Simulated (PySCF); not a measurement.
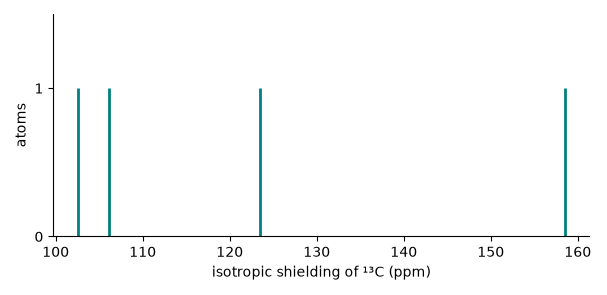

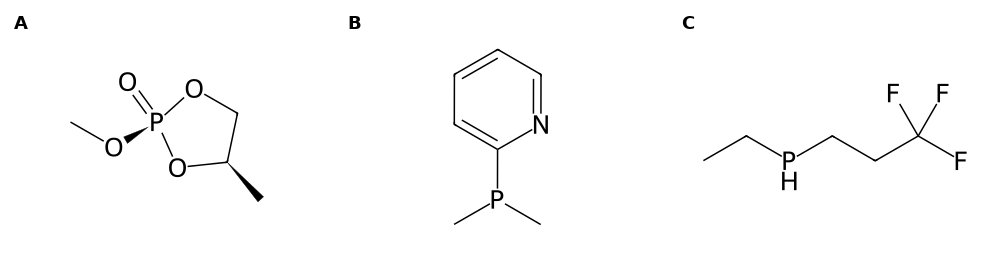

The sticks are computed shieldings of one of the molecules, for one fixed geometry (PBE0-D3(BJ)/def2-SVP) with near-equal lines merged to their mean. Low shielding means a high chemical shift. Method: GIAO PBE/pcSseg-1 NMR shielding, non-relativistic, gas phase (PySCF 2.14.0).

Question: Match the spectrum to a structure.

Answer: A, `CO[P@@]1(=O)OC[C@@H](C)O1`. Its 4 C atoms give lines at 102.5, 106.1, 123.5, 158.5 ppm.

Cost: 3 timed runs behind this (PBE/pcSseg-1 NMR shielding; inputs of 18 to 19 atoms) needed 53 s to 1.8 min of wall time each, on one thread of various Intel Xeon processors. The hosts were shared with other jobs, which can slow a run.
